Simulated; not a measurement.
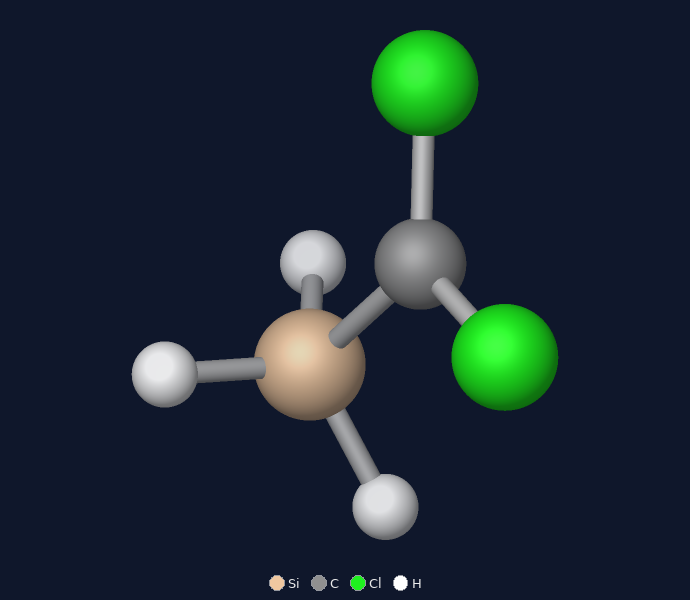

The picture shows a molecular structure as a ball-and-stick model.

The species has charge +1 and is a spin singlet. The geometry was computed by an optimisation with PBE0-D4/def2-TZVP. No frequency run is at hand to confirm it as a minimum.

> Which formula does it have?

CH3Cl2Si(+), 7 atoms: 1 carbon, 3 hydrogen, 2 chlorine and 1 silicon.

> How many atoms are distinct by symmetry?

5: 1 Si, 1 C, 2 Cl, 2 H, 1 H.

> How many bonds of each kind are drawn?

3 Si–H, 2 C–Cl, 1 C–Si. Sticks follow a distance rule.

> What is the point group of this geometry?

Cs.

Time and hardware: a run of the PBE0-D4/def2-TZVP calculation behind this (7 atoms in its input) took 25 s (wall time) on 2 threads of Arm Neoverse V2. The host was shared with other jobs. The program was a development build.
